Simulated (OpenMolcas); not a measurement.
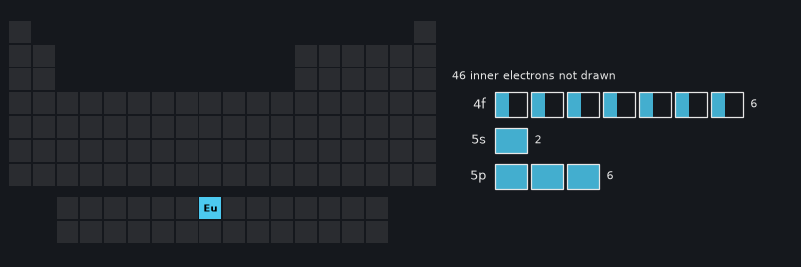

Left, the place of europium in the periodic table; right, the outer shells of the leading configuration of the lowest level: a box for each of the 2l + 1 orbitals, shaded by the share of the shell that is filled, with the electron count at the right.

## Multiconfigurational calculation: Eu³⁺ complex (part 1 of 2)

- system: Eu³⁺ with 8 ligands (F; cube, 2.38 Å), neutralised by 8 outer point charges of +0.62 e, whose field is part of the energies.
- method: state-averaged CASSCF, active space 6 electrons in the shell 4f, basis ANO-RCC-VDZP on the metal and ANO-RCC-VDZP on the ligands, DKH2 scalar Hamiltonian, spin-orbit coupling by RASSI with atomic mean-field integrals (OpenMolcas)

## The input
```
&GATEWAY
Coord
9

Eu 0.0 0.0 0.0
F 1.374094 1.374094 1.374094
F 1.374094 1.374094 -1.374094
F 1.374094 -1.374094 1.374094
F 1.374094 -1.374094 -1.374094
F -1.374094 1.374094 1.374094
F -1.374094 1.374094 -1.374094
F -1.374094 -1.374094 1.374094
F -1.374094 -1.374094 -1.374094
Basis=Eu.ANO-RCC-VDZP,F.ANO-RCC-VDZP
Group=XYZ
NoMove
AngMom=0.0 0.0 0.0
AMFI
RICD
XField
4 Angstrom 0
3.221615 3.221615 3.221615 0.625000
3.221615 3.221615 -3.221615 0.625000
3.221615 -3.221615 3.221615 0.625000
3.221615 -3.221615 -3.221615 0.625000
&SEWARD
&RASSCF
FileOrb=start.orb
Symmetry=1
Spin=7
nActEl=6 0 0
Inactive=35 32
Ras2=0 7
CIRoot=7 7 1
SDav=7
CIMx=300
Iter=150 100
PrWF=0.3
OrbListing=Nothing
MaxOrb=0
LevShft=1.0
>>> COPY $Project.JobIph JOB001
&RASSCF
FileOrb=start.orb
Symmetry=1
Spin=5
nActEl=6 0 0
Inactive=35 32
Ras2=0 7
CIRoot=140 140 1
SDav=140
CIMx=300
Iter=150 100
PrWF=0.3
OrbListing=Nothing
MaxOrb=0
CIOnly
LevShft=1.0
>>> COPY $Project.JobIph JOB002
&RASSCF
FileOrb=start.orb
Symmetry=1
Spin=3
nActEl=6 0 0
Inactive=35 32
Ras2=0 7
CIRoot=162 162 1
SDav=588
CIMx=300
Iter=150 100
PrWF=0.3
OrbListing=Nothing
MaxOrb=0
CIOnly
LevShft=1.0
>>> COPY $Project.JobIph JOB003
&RASSI
NrOfJobIphs=2 7 77
1 2 3 4 5 6 7
1 2 3 4 5 6 7 8 9 10 11 12 13 14 15 16 17 18 19 20 21 22 23 24 25 26 27
28 29 30 31 32 33 34 35 36 37 38 39 40 41 42 43 44 45 46 47 48 49 50 51
52 53 54 55 56 57 58 59 60 61 62 63 64 65 66 67 68 69 70 71 72 73 74 75
76 77
IphNames
JOB001
JOB002
EJob
SpinOrbit
DIPRint=1.0
SOCoupling=1000.0
Subsets=2
Property=9
'ANGMOM' 1 'ANGMOM' 2 'ANGMOM' 3 'MLTPL  1' 1 'MLTPL  1' 2 'MLTPL  1' 3
'AMFI' 1 'AMFI' 2 'AMFI' 3
SOProperty=3
'ANGMOM' 1 'ANGMOM' 2 'ANGMOM' 3
```

The file start.orb holds starting orbitals from an earlier step. A driver script formed the levels outside the program, from RASSI's spin-orbit matrix and the active-space energies, averaged over the components of each term or state.

Command:
```bash
OMP_NUM_THREADS=1 MOLCAS_MEM=2457 MOLCAS_PROJECT=a pymolcas a.inp > a.log  # once for each step of the input, in one work folder
```

## The program's output (extracts)
```
--- SEWARD ---
Basis set label: EU.ANO-RCC...7S6P4D2F1G.

      Electronic valence basis set:
      ------------------
      Associated Effective Charge  63.000000 au
      Associated Actual Charge     63.000000 au
      Nuclear Model: Point charge

      Shell  nPrim  nBasis  Cartesian Spherical Contaminant
         s      25       7        X
         p      22       6        X
         d      15       4                 X
         f      11       2                 X
         g       4       1                 X
                  Relativistic Douglas-Kroll-Hess integrals:
                    - DKH order of Hamiltonian: 2
                    - DKH order of Properties : 0
                  Atomic mean-field integrals
--- RASSCF ---
Wave function specifications:
      -----------------------------

      Number of closed shell electrons         134
      Number of electrons in active shells       6
      Max number of holes in RAS1 space          0
      Max nr of electrons in RAS3 space          0
      Number of inactive orbitals               67
      Number of active orbitals                  7
      Number of secondary orbitals             106
      Spin quantum number                      3.0
      State symmetry                             1
Orbital specifications:
      -----------------------

      Symmetry species                           1   2
                                                ag  au
      Frozen orbitals                            0   0
      Inactive orbitals                         35  32
      Active orbitals                            0   7
      RAS1 orbitals                              0   0
      RAS2 orbitals                              0   7
      RAS3 orbitals                              0   0
      Secondary orbitals                        57  49
      Deleted orbitals                           0   0
      Number of basis functions                 92  88
      Number of CSFs                             7
      Number of root(s) required                 7
      Iter CI   SX   CI       RASSCF       Energy    max ROT     max BLB   max BLB  Level Ln srch  Step   QN
          iter iter root      energy       change     param      element    value   shift minimum  type update
 Nr of preliminary CI iterations:   1
      Total energies have been shifted. Add               -11000.00 au
        1   1    9    0  -631.82071507    0.00E+00   5.45E-02   22  65 2 -3.60E-01*  1.04   0.00    SX    NO
        2   1   11    0  -632.88194610   -1.06E+00* -2.37E-02   17  56 2 -9.53E-02*  0.55   0.00    SX    NO
        3   1   11    0  -632.99444720   -1.13E-01*  6.66E-03   17  57 1  5.52E-02*  0.49   0.00    SX    NO
        4   1   10    0  -633.00745369   -1.30E-02*  3.33E-03   30  36 1 -9.63E-03*  0.51   0.00    SX    NO
        5   1   10    0  -633.00997119   -2.52E-03*  2.88E-03   14  53 2  5.69E-03*  0.51   1.56    QN   YES
        6   1    9    0  -633.01085411   -8.83E-04*  5.97E-04   11  48 2 -2.66E-03*  0.52   1.04    QN   YES
        7   1    9    0  -633.01090541   -5.13E-05*  3.69E-04   14  53 2 -1.20E-03*  0.51   1.16    QN   YES
        8   1    8    0  -633.01092125   -1.58E-05* -1.27E-04   12  52 2 -3.58E-04*  0.51   1.22    QN   YES
        9   1    7    0  -633.01092278   -1.53E-06*  4.27E-05   12  49 2  1.64E-04*  0.51   1.26    QN   YES
       10   1    6    0  -633.01092295   -1.75E-07*  1.70E-05   12  49 2  4.29E-05   0.51   1.22    QN   YES
       11   1    5    0  -633.01092297   -1.33E-08*  2.45E-06   12  52 2  1.02E-05   0.51   1.13    QN   YES
       12   1    4    0  -633.01092297   -4.51E-10   9.61E-07   10  50 2  1.72E-06   0.51   2.50    QN   YES
      Convergence after 12 iterations
       13   1    4    0  -633.01092297   -2.82E-10   9.61E-07   12  49 2 -8.98E-07   0.51   2.50    QN   YES
      Natural orbitals and occupation numbers for root  1
      sym 2:   1.000000   0.000000   1.000000   1.000000   1.000000   1.000000   1.000000
      Natural orbitals and occupation numbers for root  2
      sym 2:  -0.000000   1.000000   1.000000   1.000000   1.000000   1.000000   1.000000
      Natural orbitals and occupation numbers for root  3
      sym 2:   1.000000   1.000000   1.000000   0.000000   1.000000   1.000000   1.000000
::    RASSCF root number  1 Total energy: -11633.01377010
::    RASSCF root number  2 Total energy: -11633.01071698
::    RASSCF root number  3 Total energy: -11633.01071698
::    RASSCF root number  4 Total energy: -11633.01071698
::    RASSCF root number  5 Total energy: -11633.01017991
::    RASSCF root number  6 Total energy: -11633.01017991
::    RASSCF root number  7 Total energy: -11633.01017991
--- RASSCF ---
Wave function specifications:
      -----------------------------

      Number of closed shell electrons         134
      Number of electrons in active shells       6
      Max number of holes in RAS1 space          0
      Max nr of electrons in RAS3 space          0
      Number of inactive orbitals               67
      Number of active orbitals                  7
      Number of secondary orbitals             106
      Spin quantum number                      2.0
      State symmetry                             1
Orbital specifications:
      -----------------------

      Symmetry species                           1   2
                                                ag  au
      Frozen orbitals                            0   0
      Inactive orbitals                         35  32
      Active orbitals                            0   7
      RAS1 orbitals                              0   0
      RAS2 orbitals                              0   7
      RAS3 orbitals                              0   0
      Secondary orbitals                        57  49
      Deleted orbitals                           0   0
      Number of basis functions                 92  88
      Number of CSFs                           140
      Number of root(s) required               140
      Iter CI   SX   CI       RASSCF       Energy    max ROT     max BLB   max BLB  Level Ln srch  Step   QN
          iter iter root      energy       change     param      element    value   shift minimum  type update
 Nr of preliminary CI iterations:   1
        1   1    0    0-11632.78821960    0.00E+00   0.00E+00   36  43 2 -1.76E-02*  0.00   0.00    SX    NO
      Natural orbitals and occupation numbers for root  1
      sym 2:   0.948596   0.759608   0.877532   0.789503   0.802337   0.877354   0.945072
      Natural orbitals and occupation numbers for root  2
      sym 2:   0.878235   0.759608   0.789232   0.878641   0.944499   0.948097   0.801687
      Natural orbitals and occupation numbers for root  3
      sym 2:   0.947015   0.722060   0.911574   0.827700   0.867822   0.915066   0.808763
::    RASSCF root number  1 Total energy: -11632.90099887
::    RASSCF root number  2 Total energy: -11632.90099887
::    RASSCF root number  3 Total energy: -11632.90059361
::    RASSCF root number  4 Total energy: -11632.90059361
::    RASSCF root number  5 Total energy: -11632.90059361
::    RASSCF root number  6 Total energy: -11632.88636465
::    RASSCF root number  7 Total energy: -11632.88636465
::    RASSCF root number  8 Total energy: -11632.88627320
::    RASSCF root number  9 Total energy: -11632.88627320
::    RASSCF root number 10 Total energy: -11632.88627320
::    RASSCF root number 11 Total energy: -11632.88602673
::    RASSCF root number 12 Total energy: -11632.88443694
::    RASSCF root number 13 Total energy: -11632.88443693
::    RASSCF root number 14 Total energy: -11632.88443693
::    RASSCF root number 15 Total energy: -11632.88417883
::    RASSCF root number 16 Total energy: -11632.88417883
::    RASSCF root number 17 Total energy: -11632.88417883
::    RASSCF root number 18 Total energy: -11632.88386338
::    RASSCF root number 19 Total energy: -11632.88386338
::    RASSCF root number 20 Total energy: -11632.88386338
::    RASSCF root number 21 Total energy: -11632.88384417
::    RASSCF root number 22 Total energy: -11632.88384417
::    RASSCF root number 23 Total energy: -11632.87919346
::    RASSCF root number 24 Total energy: -11632.87919346
::    RASSCF root number 25 Total energy: -11632.87919346
::    RASSCF root number 26 Total energy: -11632.87909455
::    RASSCF root number 27 Total energy: -11632.87909455
::    RASSCF root number 28 Total energy: -11632.87859434
::    RASSCF root number 29 Total energy: -11632.87859434
::    RASSCF root number 30 Total energy: -11632.87859434
--- RASSCF ---
Wave function specifications:
      -----------------------------

      Number of closed shell electrons         134
      Number of electrons in active shells       6
      Max number of holes in RAS1 space          0
      Max nr of electrons in RAS3 space          0
      Number of inactive orbitals               67
      Number of active orbitals                  7
      Number of secondary orbitals             106
      Spin quantum number                      1.0
      State symmetry                             1
Orbital specifications:
      -----------------------

      Symmetry species                           1   2
                                                ag  au
      Frozen orbitals                            0   0
      Inactive orbitals                         35  32
      Active orbitals                            0   7
      RAS1 orbitals                              0   0
      RAS2 orbitals                              0   7
      RAS3 orbitals                              0   0
      Secondary orbitals                        57  49
      Deleted orbitals                           0   0
      Number of basis functions                 92  88
      Number of CSFs                           588
      Number of root(s) required               162
      Iter CI   SX   CI       RASSCF       Energy    max ROT     max BLB   max BLB  Level Ln srch  Step   QN
          iter iter root      energy       change     param      element    value   shift minimum  type update
 Nr of preliminary CI iterations:   1
        1   1    0    0-11632.78073483    0.00E+00   0.00E+00   36  43 2 -1.87E-02*  0.00   0.00    SX    NO
      Natural orbitals and occupation numbers for root  1
      sym 2:   0.951868   0.701770   0.808895   0.815924   0.961904   0.971383   0.788255
      Natural orbitals and occupation numbers for root  2
      sym 2:   0.962518   0.702504   0.807957   0.789517   0.968289   0.954118   0.815097
      Natural orbitals and occupation numbers for root  3
      sym 2:   0.970196   0.701596   0.791056   0.801420   0.949529   0.965490   0.820713
::    RASSCF root number  1 Total energy: -11632.80779290
::    RASSCF root number  2 Total energy: -11632.80779290
::    RASSCF root number  3 Total energy: -11632.80779290
::    RASSCF root number  4 Total energy: -11632.80358266
::    RASSCF root number  5 Total energy: -11632.80345647
::    RASSCF root number  6 Total energy: -11632.80345647
::    RASSCF root number  7 Total energy: -11632.80345647
::    RASSCF root number  8 Total energy: -11632.80339526
::    RASSCF root number  9 Total energy: -11632.80339526
::    RASSCF root number 10 Total energy: -11632.80339526
::    RASSCF root number 11 Total energy: -11632.80309076
::    RASSCF root number 12 Total energy: -11632.80309076
::    RASSCF root number 13 Total energy: -11632.80263260
::    RASSCF root number 14 Total energy: -11632.80263260
::    RASSCF root number 15 Total energy: -11632.80263260
::    RASSCF root number 16 Total energy: -11632.80147238
::    RASSCF root number 17 Total energy: -11632.80147238
::    RASSCF root number 18 Total energy: -11632.80147238
::    RASSCF root number 19 Total energy: -11632.80138275
::    RASSCF root number 20 Total energy: -11632.80138275
::    RASSCF root number 21 Total energy: -11632.80134883
::    RASSCF root number 22 Total energy: -11632.80134883
::    RASSCF root number 23 Total energy: -11632.80134883
::    RASSCF root number 24 Total energy: -11632.80133128
::    RASSCF root number 25 Total energy: -11632.80133128
::    RASSCF root number 26 Total energy: -11632.80133128
::    RASSCF root number 27 Total energy: -11632.79876792
::    RASSCF root number 28 Total energy: -11632.79876792
::    RASSCF root number 29 Total energy: -11632.79876792
::    RASSCF root number 30 Total energy: -11632.79862316
```

(Continued in part 2.) Outcome of the run: converged.

Time and hardware: the OpenMolcas run behind this (9 atoms in its input) took 96 s of wall time on one thread of Arm Neoverse V2. The host was shared with other jobs.
